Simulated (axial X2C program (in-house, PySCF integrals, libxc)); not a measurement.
Relativistic diatomic calculation, with input and output: YH⁻

YH⁻, single determinant with Ω = 1/2. Computed at this level: PBE0, two-component X2C with atomic mean-field Coulomb and Gaunt terms, Y dyall-acv3z, H dyall-av3z (cores contracted) (axial X2C program (in-house, PySCF integrals, libxc)).

Input:
```
{"zs": [39, 1], "q": -1, "bas": ["dyall-acv3z", "dyall-av3z"], "levels": ["PBE0", "HF", "PBE50"], "cc": true, "r0": 1.95, "thr": -2.0, "nmax": 90, "npts": 10, "nst": 2, "ntry": 6}
```

The line is the task of a batch: nuclear charges, charge, bases, the levels to run, a first guess of the distance and further settings. This report covers PBE0 with spin-orbit coupling. The log is that of the reference distance 1.984 Å.

Hardware: 1 thread of Arm Neoverse V2, 24 GiB of memory available, shared host.

The run was one of a batch that the task file lists, launched with:
```bash
python <driver script> task.json out
```

The program's output:
```
two-component X2C + atomic mean field  PBE0
basis functions 196  fitting functions 907  grid points 5069
iter        total energy     max residual
   1      -3382.386000078     4.62e+00
   2      -3383.583076537     2.56e+00
   3      -3383.946113754     2.93e-01
   4      -3383.958732087     2.99e-01
   5      -3383.977518183     1.79e-02
   6      -3383.978194966     1.63e-02
   7      -3383.978893883     6.97e-03
   8      -3383.978936206     1.94e-03
   9      -3383.978948662     1.41e-03
  10      -3383.978950236     5.92e-04
  11      -3383.978950704     4.21e-04
  12      -3383.978950906     1.92e-04
  13      -3383.978950994     7.06e-05
  14      -3383.978951041     5.56e-05
  15      -3383.978951066     8.53e-05
  16      -3383.978951080     9.96e-05
  17      -3383.978951086     3.94e-05
  18      -3383.978951087     1.01e-05
converged
one-electron -4699.51743459  Coulomb 1417.09937078  exact exchange -27.18948032  xc functional -83.31319748  nuclear repulsion 10.40217300  atomic mean-field constant -1.46038247
```

The points of the curve:

| R (Å) | E (hartree) | dipole (D; origin at the first atom, positive when the second is positive) | highest filled (eV) | lowest empty (eV) |
| --- | --- | --- | --- | --- |
| 1.865 | −3383.977179 | 2.22 | 0.73 | 1.29 |
| 1.925 | −3383.978557 | 2.15 | 0.75 | 1.33 |
| 1.984 | −3383.978951 | 2.04 | 0.76 | 1.36 |
| 2.053 | −3383.978425 | 1.85 | 0.77 | 1.40 |
| 2.123 | −3383.977076 | 1.60 | 0.78 | 1.43 |

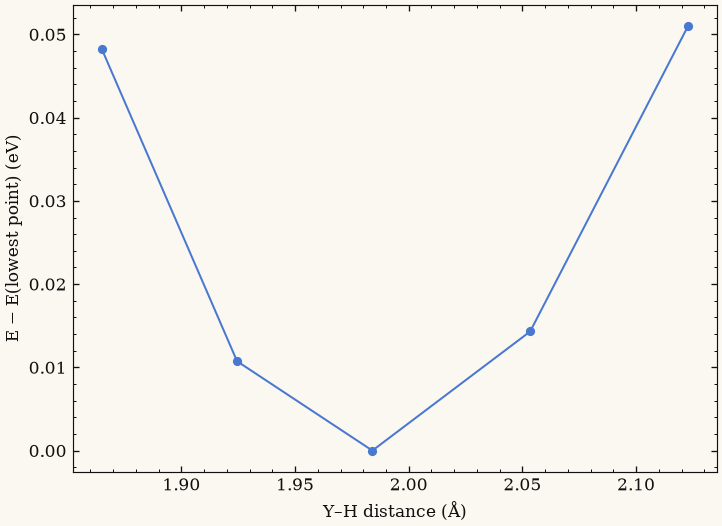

Fig. 1: Energy at 5 bond lengths, for one set of occupations held fixed; the line joins the points. A polynomial of degree 3 through 5 points gives rₑ = 1.982 Å, ωₑ = 1288 cm⁻¹ and Bₑ = 4.307 cm⁻¹. The minimum lies 2.50 eV below Y + H⁻, each computed as one determinant at the same level.

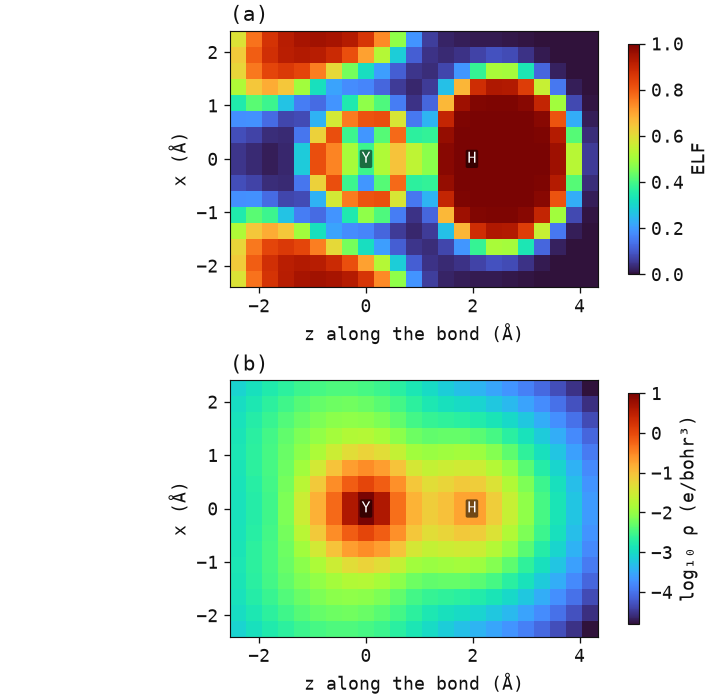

Fig. 2: (a) electron localisation function; (b) electron density on a logarithmic scale, in a plane that holds the axis, at 1.98 Å, on points 0.3 Å apart (one half computed, the other mirrored); the structure near the nuclei is finer than these points.

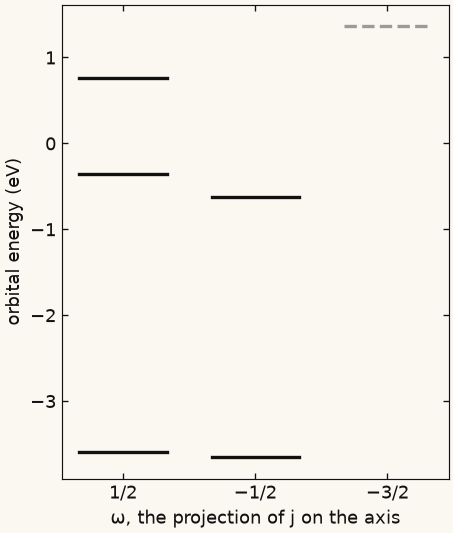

Fig. 3: Orbital energies near the frontier at 1.98 Å, filled (solid) and empty (dashed). The highest filled spinor (1/2; 53 % Y p, 46 % Y d) lies at 0.76 eV, the lowest empty one (−3/2; 100 % Y p) at 1.36 eV. A filled level above zero is held only by the finite basis .

Key numbers:

| quantity | value |
| --- | --- |
| outcome | converged; a filled level lies above zero |
| bond length rₑ | 1.982 Å |
| ωₑ | 1288 cm⁻¹ |
| energy at the minimum | −3383.97895 hartree |
| depth below the fragments | 2.50 eV |
| wall time | 8.7 s |
| peak memory | 0.82 GiB |

Remarks:

The highest filled level (PBE0, up to 0.78 eV) lies above zero. That is common for anions, where the functional's self-interaction leaves the outer electrons unbound; only the finite basis holds them, so such levels depend on it. Caveats: 5 of the 10 points asked for were kept.
